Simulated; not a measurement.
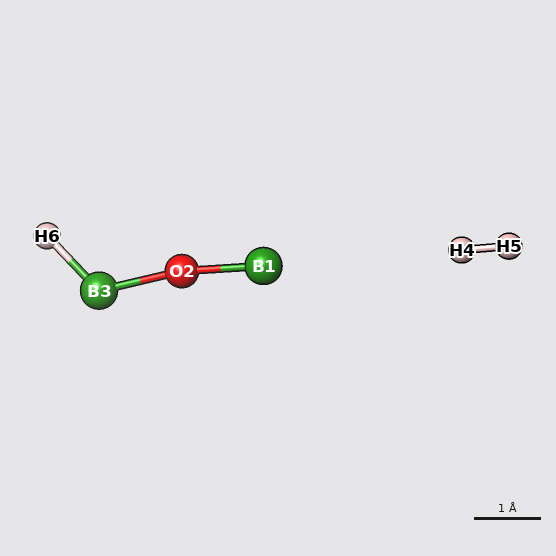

The atoms are numbered. Charge 0, doublet. Computed geometry: PBE0-D4/def2-TZVP optimisation. No frequency run is at hand to confirm it as a minimum.

### What is the geometry at B3?

B3 has 2 neighbours (O2 at 1.34, H6 at 1.20 Å); the arrangement is bent.

The PBE0-D4/def2-TZVP run behind this (6 atoms in its input) took 1.7 min on 2 threads of Intel Xeon. The host was shared with other jobs. The program was a development build.
